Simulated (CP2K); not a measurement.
# CH9AlBNSi (SMILES [BH2][Al]([SiH3])[CH2]N): AM1

What is the vertical electron affinity of CH9AlBNSi at AM1? The job is set up through an ASE script.

The results are computed with CP2K 2026.2.

3 further runs of the same task are left out: 1 that didn't finish, 2 set aside as unsound or not needed.

### Step 1. The molecule

The species is CH9AlBNSi (14 atoms), meant as a singlet with charge 0. As SMILES, `[BH2][Al]([SiH3])[CH2]N`. The shape comes from a force field and isn't a relaxed structure. This is one conformer, not always the lowest.

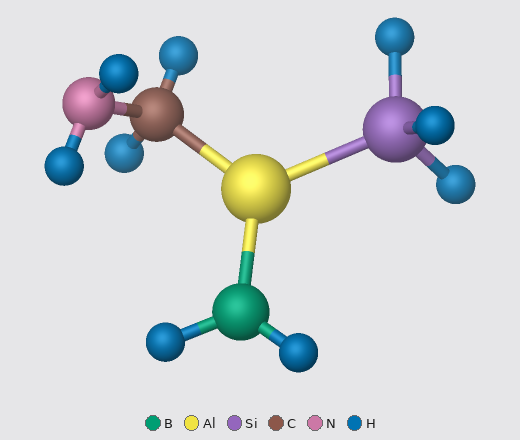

The structure, seen from a chosen angle (boron teal, aluminium yellow, silicon purple, carbon brown, nitrogen pink, hydrogen blue).

### Step 2. Energy and gradient at AM1

molecule.xyz

```xyz
14

B     -1.630300    -0.263400     1.599400
Al    -0.090100    -0.308800     0.278300
Si     2.026400    -0.884200     1.052000
C     -0.285600     0.132100    -1.666900
N     -0.859900     1.469600    -1.878300
H     -2.750400     0.097000     1.190200
H     -1.489500    -0.461600     2.735200
H      3.048200    -0.848200    -0.062500
H      2.020400    -2.216500     1.694300
H      2.484100     0.084100     2.111800
H      0.600000     0.005800    -2.170400
H     -1.063100    -0.598500    -2.071600
H     -1.816000     1.602200    -1.361700
H     -0.207100     2.161300    -1.421100
```

job.py

```python
import numpy as np
from ase.io import read
from ase.calculators.cp2k import CP2K

atoms = read("molecule.xyz")
atoms.set_cell([21.8, 20.4, 20.9])
atoms.center()
cp2k_input = """
&FORCE_EVAL
    METHOD QS
    &DFT
        &QS
            METHOD AM1
            EPS_DEFAULT 1.0E-10
            &SE
                &COULOMB
                    CUTOFF [angstrom] 50
                    RC_RANGE [angstrom] 0
                &END COULOMB
                &EXCHANGE
                    CUTOFF [angstrom] 50
                    RC_RANGE [angstrom] 0
                &END EXCHANGE
            &END SE
        &END QS
        &POISSON
            PERIODIC NONE
            POISSON_SOLVER ANALYTIC
        &END POISSON
        &SCF
            SCF_GUESS ATOMIC
            EPS_SCF 1.0E-06
            MAX_SCF 80
            ADDED_MOS 8
            &DIAGONALIZATION
                ALGORITHM STANDARD
            &END DIAGONALIZATION
            &MIXING
                METHOD DIRECT_P_MIXING
                ALPHA 0.4
            &END MIXING
        &END SCF
        &PRINT
            &MOMENTS
                PERIODIC F
                REFERENCE COM
                MAX_MOMENT 1
            &END MOMENTS
            &MO ON
                ENERGIES T
                OCCUPATION_NUMBERS T
                NDIGITS 6
                &EACH
                    QS_SCF 0
                &END EACH
                ADD_LAST NUMERIC
            &END MO
            &HIRSHFELD OFF
            &END HIRSHFELD
        &END PRINT
    &END DFT
    &SUBSYS
    &END SUBSYS
&END FORCE_EVAL
"""
calc = CP2K(command="cp2k.psmp -s", label="mol", inp=cp2k_input, basis_set=None, basis_set_file=None, potential_file=None, pseudo_potential=None, xc=None, cutoff=None, max_scf=None, charge=None, uks=False,
            force_eval_method=None, print_level="LOW", poisson_solver=None, stress_tensor=False)
atoms.calc = calc
e = atoms.get_potential_energy()
f = atoms.get_forces()
print(f"energy = {e:.6f} eV")
print("forces (eV/angstrom):")
for s, v in zip(atoms.get_chemical_symbols(), f):
    print(f"{s:2s} {v[0]:10.5f} {v[1]:10.5f} {v[2]:10.5f}")
```

The run is started by

```
$ OMP_NUM_THREADS=1 python job.py
```

The log of the run:

```text
energy = -658.719956 eV
forces (eV/angstrom):
B    -0.69041    1.04085   -2.55610
Al   -1.85097    0.41586   -1.00285
Si    1.71975    0.02263    0.39187
C    -4.62357    1.26045    2.84638
N    -0.13911    0.23043    2.44479
H     1.51542   -0.59586    0.53908
H     0.19234   -0.32546    0.95774
H    -0.56045   -0.05947    0.56593
H    -0.06955    0.17811   -0.19923
H    -0.28226   -0.34632   -0.50188
H     2.90330   -0.16612   -1.52861
H     0.43682    0.13936    0.29887
H     2.67917   -0.71541   -1.34739
H    -1.23049   -1.07904   -0.90860
```

mol.out:

```text
CP2K| version string:                                       CP2K version 2026.2
 CP2K| Input file name                                                   mol.inp

 GLOBAL| Basis set file name                                           BASIS_SET
 GLOBAL| Potential file name                                           POTENTIAL
 GLOBAL| Coordinate file name                                      __STD_INPUT__
 GLOBAL| Method name                                                        CP2K
 GLOBAL| Project name                                                        mol
 GLOBAL| Run type                                                   ENERGY_FORCE
 GLOBAL| FFT library                                                       FFTW3
 GLOBAL| Diagonalization library                                       ScaLAPACK
 GLOBAL| Global print level                                                  LOW
 GLOBAL| Total number of message passing processes                             1
 GLOBAL| Number of threads for this process                                    1
 GLOBAL| CPU model name                                 Intel(R) Xeon(R) 6975P-C

 GENERATE|  Preliminary Number of Bonds generated:                             0
 GENERATE|  Achieved consistency in connectivity generation.

[... 3 lines left out ...]
 *** WARNING in qs_kind_types.F:2264 :: Information provided in the input ***
[... 5 lines left out ...]
 *** WARNING in qs_kind_types.F:2264 :: Information provided in the input ***
[... 5 lines left out ...]
 *** WARNING in qs_kind_types.F:2264 :: Information provided in the input ***
[... 77 lines left out ...]
  *** SCF run converged in    19 steps ***
[... 9 lines left out ...]
  Heat of formation [kcal/mol]:                                66.59525966703828
[... 14 lines left out ...]
 SE_DIPOLE| Moment [a.u.]           0.11088026       0.08957152      -0.55292612
[... 1 line left out ...]
 SE_DIPOLE| Derivative [a.u.]       0.00000000       0.00000000       0.00000000
[... 27 lines left out ...]
 -------------------------------------------------------------------------------
```

Wall time 1.6 s (1 thread of Intel Xeon 6975P-C (Granite Rapids), shared host); peak memory 0.19 GiB.

### Step 3. The doublet anion, same level

molecule.xyz is that of step 2.

run.py

```python
import numpy as np
from ase.io import read
from ase.calculators.cp2k import CP2K

atoms = read("molecule.xyz")
atoms.set_cell([21.8, 20.4, 20.9])
atoms.center()
cp2k_input = """
&FORCE_EVAL
  METHOD QUICKSTEP
  &DFT
    CHARGE -1
    MULTIPLICITY 2
    LSD T
    ! Quickstep
    &QS
      METHOD AM1
      EPS_DEFAULT 1.0E-10
      &SE
        &COULOMB
          CUTOFF [angstrom] 50
          RC_RANGE [angstrom] 0
        &END COULOMB
        &EXCHANGE
          CUTOFF [angstrom] 50
          RC_RANGE [angstrom] 0
        &END EXCHANGE
      &END SE
    &END QS
    ! no periodic images
    &POISSON
      PERIODIC NONE
      POISSON_SOLVER ANALYTIC
    &END POISSON
    &SCF
      SCF_GUESS ATOMIC
      EPS_SCF 1.0E-06
      MAX_SCF 100
      ADDED_MOS 4
      &DIAGONALIZATION
        ALGORITHM STANDARD
      &END DIAGONALIZATION
      &MIXING
        METHOD DIRECT_P_MIXING
        ALPHA 0.4
      &END MIXING
    &END SCF
    ! extra output
    &PRINT
      &MOMENTS
        PERIODIC F
        REFERENCE COM
        MAX_MOMENT 1
      &END MOMENTS
      &MO ON
        ENERGIES T
        OCCUPATION_NUMBERS T
        NDIGITS 6
        &EACH
          QS_SCF 0
        &END EACH
        ADD_LAST NUMERIC
      &END MO
      &HIRSHFELD OFF
      &END HIRSHFELD
    &END PRINT
  &END DFT
  ! structure
  &SUBSYS
  &END SUBSYS
&END FORCE_EVAL
"""
cp2k = CP2K(command="cp2k.psmp -s", label="molecule", inp=cp2k_input, basis_set=None, basis_set_file=None, potential_file=None, pseudo_potential=None, xc=None, cutoff=None, max_scf=None, charge=None, uks=False,
            force_eval_method=None, print_level="LOW", poisson_solver=None, stress_tensor=False)
atoms.calc = cp2k
print("E / eV:", round(atoms.get_potential_energy(), 6))
forces = atoms.get_forces()
print(np.array2string(forces, precision=5, suppress_small=True))
print("largest force / (eV/A): %.4f" % np.linalg.norm(forces, axis=1).max())
```

The run is started by

```
$ OMP_NUM_THREADS=1 python run.py
```

The log of the run:

```text
E / eV: -661.1215
[[ 0.37547  0.93674 -3.47323]
 [-1.96212  0.39956 -0.11674]
 [ 0.84888  0.23938  0.13521]
 [-4.73351  1.12736  2.69361]
 [-0.18371  0.38158  2.09408]
 [ 1.30012 -0.55547  0.62814]
 [ 0.07827 -0.315    1.11914]
 [-0.51243 -0.08672  0.63669]
 [ 0.06518  0.20383 -0.18274]
 [-0.17312 -0.42365 -0.50028]
 [ 2.89598 -0.14676 -1.40771]
 [ 0.4645   0.20001  0.34124]
 [ 2.80535 -0.77606 -1.20919]
 [-1.26886 -1.1848  -0.75823]]
largest force / (eV/A): 5.5617
```

molecule.out:

```text
CP2K| version string:                                       CP2K version 2026.2
 CP2K| Input file name                                              molecule.inp

 GLOBAL| Basis set file name                                           BASIS_SET
 GLOBAL| Potential file name                                           POTENTIAL
 GLOBAL| Coordinate file name                                      __STD_INPUT__
 GLOBAL| Method name                                                        CP2K
 GLOBAL| Project name                                                   molecule
 GLOBAL| Run type                                                   ENERGY_FORCE
 GLOBAL| FFT library                                                       FFTW3
 GLOBAL| Diagonalization library                                       ScaLAPACK
 GLOBAL| Global print level                                                  LOW
 GLOBAL| Total number of message passing processes                             1
 GLOBAL| Number of threads for this process                                    1
 GLOBAL| CPU model name                                 Intel(R) Xeon(R) 6975P-C

 GENERATE|  Preliminary Number of Bonds generated:                             0
 GENERATE|  Achieved consistency in connectivity generation.

[... 3 lines left out ...]
 *** WARNING in qs_kind_types.F:2264 :: Information provided in the input ***
[... 5 lines left out ...]
 *** WARNING in qs_kind_types.F:2264 :: Information provided in the input ***
[... 5 lines left out ...]
 *** WARNING in qs_kind_types.F:2264 :: Information provided in the input ***
[... 88 lines left out ...]
  *** SCF run converged in    22 steps ***
[... 9 lines left out ...]
  Heat of formation [kcal/mol]:                                11.21434950075068
[... 26 lines left out ...]
 SE_DIPOLE| Moment [a.u.]          -0.62217751      -0.12204461      -0.06758285
[... 1 line left out ...]
 SE_DIPOLE| Derivative [a.u.]       0.00000000       0.00000000       0.00000000
[... 27 lines left out ...]
 -------------------------------------------------------------------------------
```

Wall time 1.5 s (1 thread of Intel Xeon 6975P-C (Granite Rapids), shared host); peak memory 0.18 GiB.

### Step 4. What came out

At AM1:

| quantity | value |
| --- | --- |
| singlet CH9AlBNSi: total energy | -24.20751 Eh |
| singlet CH9AlBNSi: dipole moment | 1.45 D |
| singlet CH9AlBNSi: HOMO energy | -8.97 eV |
| singlet CH9AlBNSi: LUMO energy | -2.15 eV |
| singlet CH9AlBNSi: HOMO–LUMO gap | 6.82 eV |
| singlet CH9AlBNSi: heat of formation | 66.6 kcal/mol |
| doublet anion: total energy | -24.29577 Eh |
| doublet anion: HOMO energy (highest over α and β) | -2.65 eV |
| doublet anion: LUMO energy (lowest over α and β) | 3.19 eV |
| doublet anion: heat of formation | 11.2 kcal/mol |
| vertical electron affinity (to the doublet anion) | 2.402 eV |

In words: At fixed nuclei the extra electron is bound by 2.40 eV (55 kcal/mol). A minimal valence basis can't be trusted even for the sign of an electron affinity.
